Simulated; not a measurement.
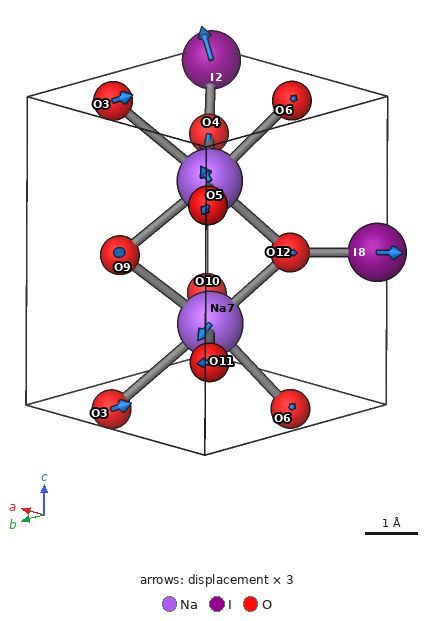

A relaxation of a crystal of NaIO₄ (built on the CaPbI4-10 type type). The starting structure is drawn; blue arrows show the displacements (the part carried along by the change of the cell is left out), 3 times their true length.

Style: ball-and-stick. Shown: the cell of the calculation, reduced to other axes, from a free direction. Lengths and directions refer to the drawn axes.

Case: shaken.

The calculation used DFT, PBEsol, plane waves, PAW.

The input:
```yaml
crystal:
  lattice:
    - [4.7037017075, 0.0172593518, -2.1138708473]
    - [0.0164571558, 6.2392528234, -0.0143988102]
    - [-2.3127348883, -0.0212502829, 6.6501328467]
  atoms:
    - { symbol: Na, position: [0.0359495755, 0.2682236858, 0.5254216049] }
    - { symbol: I, position: [0.0603945679, 0.0344032781, 0.0380377934] }
    - { symbol: O, position: [-0.0043200294, 0.0144638183, 0.2355770989] }
    - { symbol: O, position: [0.3523765383, 0.2257422901, 1.1790703824] }
    - { symbol: O, position: [0.6611003705, 0.2451369077, -0.1649634355] }
    - { symbol: O, position: [1.0231951502, 0.0097849544, 0.7459035916] }
    - { symbol: Na, position: [-0.0036164597, 0.7379095972, 0.5088397993] }
    - { symbol: I, position: [-0.0146247135, 0.5084993356, -0.034118536] }
    - { symbol: O, position: [0.0429394428, 0.5070467149, 0.2803129644] }
    - { symbol: O, position: [0.3581209126, 0.7416139361, 1.1778530686] }
    - { symbol: O, position: [0.6758925529, 0.7516822623, -0.1511581408] }
    - { symbol: O, position: [1.0152154055, 0.5037291534, 0.739097458] }
kpoints:
  mp_grid: { grid: [6, 4, 4] }
hamiltonian:
  xc: pbesol
scf:
  occupations: { method: fermi_dirac, width: 0.05 }
relax:
  f_tol: 0.01
  cell: {}
  max_steps: 120
```

### Describe the change and its energy.

The largest move relative to the cell is that of I2, 0.26 Å along [2 −1 2]. By element the largest moves are I 0.26 Å, O 0.18 Å, Na 0.15 Å. The drawn cell changes as follows: a 5.128 → 5.118 Å (−0.2 %), b 5.157 → 5.121 Å (−0.7 %), c 6.239 → 6.159 Å (−1.3 %), α 90.4° → 90.0°, β 90.1° → 90.0°, γ 93.6° → 95.1°; the volume changes by −2.4 %. Some distances before and after: I2–O4 1.623 → 2.013 Å, O3–Na7 2.590 → 2.267 Å, I2–O11 2.282 → 2.014 Å, Na1–Na7 3.313 → 3.079 Å. Bond angles that change, for instance: Na1–O5–I2 142.1° → 130.1°, O6–Na7–O9 169.4° → 180.0°, O4–Na1–O5 170.5° → 180.0°. The space group (tolerance 0.01 Å) goes from P1 (No. 1) to Cmmm (No. 65). Over 8 accepted moves (11 points after the start) the energy falls by 3.537 eV per cell of the calculation. Largest force component: 11 eV/Å at the start, 0.00034 eV/Å at the end. The pressure goes from 7.82 to 0.00 GPa. The line search rejected the trial step at point 3 of the run, counted from 0. At 2 points the geometry stayed and the basis and grid were re-selected for the new cell (energy shift of 11.7 meV per cell of the calculation at most each time).

Time and hardware: the PBEsol relaxation behind this (12 atoms in its input) took 86 s (wall time) on one NVIDIA H100 GPU, with 2 threads of AMD EPYC 7R13 (Zen 3). The host was shared, and the program was a development build.
